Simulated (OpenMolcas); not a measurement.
**ROCCSD(T)/cc-pVDZ run of [OF2]+ (SMILES F[O+]F)**

Aim: the vertical electron affinity of [OF2]+ at ROCCSD(T)/cc-pVDZ, from 2 runs. 

The results are computed with OpenMolcas 26.06.

**1. The structure to begin with**

The species is [OF2]+ (3 atoms), meant as a doublet with charge +1. SMILES: `F[O+]F`. Geometry: relaxed at PBE0-D4/def2-TZVP.

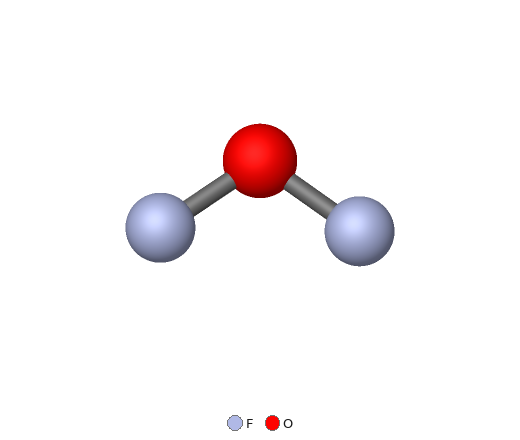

The structure, seen from a chosen angle (fluorine light blue, oxygen red).

**2. The energy at ROCCSD(T)/cc-pVDZ**

input.xyz

```xyz
3

F      0.920200    -0.309010     0.473410
O      0.000640     0.505210     0.055670
F     -0.920840    -0.196190    -0.529090
```

job.input

```
* F2O CCSD(T)
>>> EXPORT MOLCAS_PRINT=2

&GATEWAY
 BasLib
 $CurrDir
 Coord
 input.xyz
 Basis
 cc-pVDZ
 Group
 NoSym

&SEWARD

&SCF
 UHF
 Charge
 1
 Spin
 2
 PrOrbitals
 0

&RASSCF
 FileOrb
 $Project.UnaOrb
 Spin
 2
 Nactel
 1 0 0
 Inactive
 12
 Ras2
 1
 OutOrbitals
 Canonical
 OrbListing
 Nothing

&MOTRA
 JobIph
 Frozen
 3

&CCSDT
 CCT
 Triples
 3
 Iterations
 50
 Extrapolation
 5 4
```

The basis set cc-pVDZ is read from a file made from the Basis Set Exchange's data (not shown).

Launch:

```
$ export MOLCAS_MEM=1860
$ pymolcas job.input > job.log
```

What it wrote (excerpt; [...] marks lines left out):

```text
--- Start Module: gateway ---
[...]
--- Stop Module: gateway /rc=_RC_ALL_IS_WELL_ ---
[...]
      Basis functions           42
[...]
       Convergence after  21 Iterations
[...]
::    Total SCF energy                               -273.0046472540
[...]
      Total spin, S                                     0.5214317612
[...]
      Number of active orbitals                  1
[...]
      Spin quantum number                      0.5
[...]
      Active orbitals                            1
[...]
      Number of CSFs                             1
[...]
      Number of root(s) required                 1
[...]
      Convergence after  9 iterations
[...]
      printout of CI-coefficients larger than  0.05 for root  1
      energy=    -272.996267
      conf/sym  1     Coeff  Weight
             1  u   1.00000 1.00000
      Natural orbitals and occupation numbers for root  1
      sym 1:   1.000000
      ************************************************************************************************************************
      *                                                    Final results                                                     *
[...]
::    RASSCF root number  1 Total energy:   -272.99626743
[...]
      Total electronic charge=   25.000000
      Total            charge=    1.000000
[...]
      Dipole Moment (debye):
      Origin of the operator (angstrom)=   -0.0000   -0.0281   -0.0031
                   X=  1.1460E-03               Y=  9.0873E-01               Z=  1.0014E-01           Total=  9.1424E-01
      Center of Charge (angstrom)
[...]
--- Start Module: motra ---
[...]
      *** WARNING: Default frozen orbitals is overwritten by user input.
      *** Default values:   3
[...]
--- Stop Module: motra /rc=_RC_ALL_IS_WELL_ ---
--- Start Module: ccsdt ---
[...]
      Convergence after                    19  Iterations
      Total energy (diff) :    -273.58256364      -0.00000001
[...]
 METHOD                       : CCSD+T(CCSD)+<T3(1)WT1>+<T3(1)UT2> = CCSD(T)
[...]
       CCSD     =      -273.5825636448826
[...]
--- Stop Module: ccsdt /rc=_RC_ALL_IS_WELL_ ---
[...]
```

It took 5.1 s on 1 thread of Arm Neoverse V2, shared host; peak memory 0.38 GiB.

**3. Singlet neutral OF2 at the same level**

input.xyz is that of step 2.

job.input

```
&GATEWAY
BASLIB=$CurrDir
COORD=input.xyz
BASIS=cc-pVDZ
GROUP=NoSym
&SEWARD
&SCF
PRORBITALS=0
&RASSCF
FILEORB=$Project.ScfOrb
SPIN=1
NACTEL=0 0 0
INACTIVE=13
RAS2=0
OUTORBITALS=Canonical
ORBLISTING=Nothing
&MOTRA
JOBIPH
FROZEN=3
&CCSDT
CCT
TRIPLES=2
ITERATIONS=50
EXTRAPOLATION=5 4
```

The basis set cc-pVDZ is read from a file made from the Basis Set Exchange's data (not shown).

Launch:

```
$ export MOLCAS_MEM=1860
$ pymolcas job.input > job.log
```

What it wrote (excerpt; [...] marks lines left out):

```text
--- Start Module: gateway ---
[...]
--- Stop Module: gateway /rc=_RC_ALL_IS_WELL_ ---
[...]
      Basis functions           42
[...]
       Convergence after  10 Iterations
[...]
::    Total SCF energy                               -273.4632106894
[...]
      Total spin, S                                     0.0000000000
[...]
      Number of active orbitals                  0
[...]
      Spin quantum number                      0.0
[...]
      Active orbitals                            0
[...]
      Number of CSFs                             1
[...]
      Number of root(s) required                 1
[...]
      Convergence after  4 iterations
[...]
      Natural orbitals and occupation numbers for root  1
      ************************************************************************************************************************
      *                                                    Final results                                                     *
      ************************************************************************************************************************
[...]
::    RASSCF root number  1 Total energy:   -273.46321069
[...]
      Total electronic charge=   26.000000
      Total            charge=   -0.000000
[...]
      Dipole Moment (debye):
      Origin of the operator (angstrom)=   -0.0000   -0.0281   -0.0031
                   X=  2.1724E-04               Y=  1.8527E-01               Z=  2.0407E-02           Total=  1.8639E-01
      Quadrupole Moment (debye*angstrom):
[...]
--- Start Module: motra ---
[...]
      *** WARNING: Default frozen orbitals is overwritten by user input.
      *** Default values:   3
[...]
--- Stop Module: motra /rc=_RC_ALL_IS_WELL_ ---
--- Start Module: ccsdt ---
[...]
      Convergence after                    15  Iterations
      Total energy (diff) :    -274.03514961       0.00000004
[...]
 METHOD                       : CCSD+T(CCSD)+<T3(1)WT1> = CCSD(T)
[...]
       CCSD     =      -274.0351496065907
[...]
--- Stop Module: ccsdt /rc=_RC_ALL_IS_WELL_ ---
[...]
```

It took 4.2 s on 1 thread of Arm Neoverse V2, shared host; peak memory 0.38 GiB.

**4. Outcome**

Level: ROCCSD(T)/cc-pVDZ, 3 core orbitals frozen.

| quantity | value |
| --- | --- |
| doublet [OF2]+: total energy | -273.60101 Eh |
| doublet [OF2]+: (T) correction | -18.45 mEh |
| singlet neutral OF2: total energy | -274.04768 Eh |
| singlet neutral OF2: dipole moment (mean-field density) | 0.19 D |
| singlet neutral OF2: HOMO energy (Hartree–Fock orbitals) | -14.72 eV |
| singlet neutral OF2: LUMO energy (Hartree–Fock orbitals) | 6.36 eV |
| singlet neutral OF2: HOMO–LUMO gap (Hartree–Fock orbitals) | 21.08 eV |
| singlet neutral OF2: correlation energy (3 core orbitals frozen) | -584.5 mEh |
| singlet neutral OF2: (T) correction | -12.53 mEh |
| vertical electron affinity (to the singlet neutral) | 12.155 eV |

At fixed nuclei the extra electron is bound by 12.15 eV (1173 kJ/mol). Mulliken charges (singlet neutral OF2) of the mean-field density run from -0.10 on F1 to +0.21 on O2; they depend strongly on the basis. The triples (singlet neutral OF2) make up 2.1 % of the correlation energy.
